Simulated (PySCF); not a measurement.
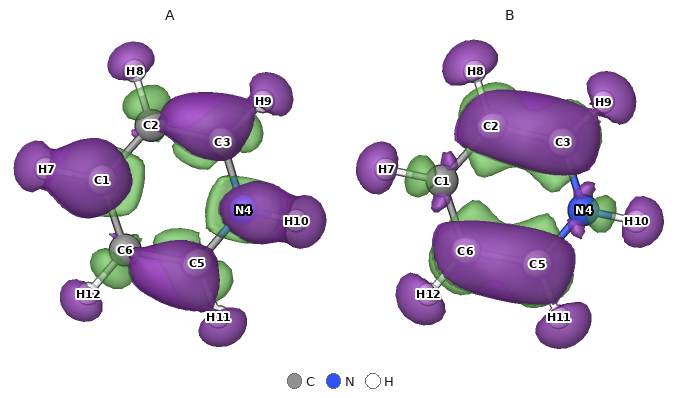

Figure 1: C5H6N, charge +1, SMILES `c1cc[nH+]cc1`. The two Fukui functions at ±0.02 e/Å³ (purple positive, green negative).

PySCF calculation, ωB97X/6-311+G**, gas phase; geometry: GFN2-xTB. No frequency check shows the geometry to be a minimum.

> Which panel is f⁻ (electron removed) and which f⁺ (electron added)?

A is f⁺, B is f⁻. f⁻ (Hirshfeld-condensed) is largest on C3 and C5 (0.16 each) and C2 and C6 (0.14 each); the vertical ionisation energy is 15.49 eV (the stability of the dication's solution wasn't checked). f⁺ (Hirshfeld-condensed) is largest on C1 (0.16), C3 and C5 (0.12 each) and N4 (0.11); the vertical electron affinity is 5.01 eV (the stability of the neutral species's solution wasn't checked).

> What chemical potential and hardness follow from the two energies?

μ = −(I + A)/2 = −10.25 eV and η = I − A = 10.48 eV.

Run time: 2.5 min on 1 thread of Intel(R) Xeon(R) Platinum 8259CL CPU @ 2.50GHz (Skylake/Cascade Lake), on a shared host, peak memory 0.88 GiB.
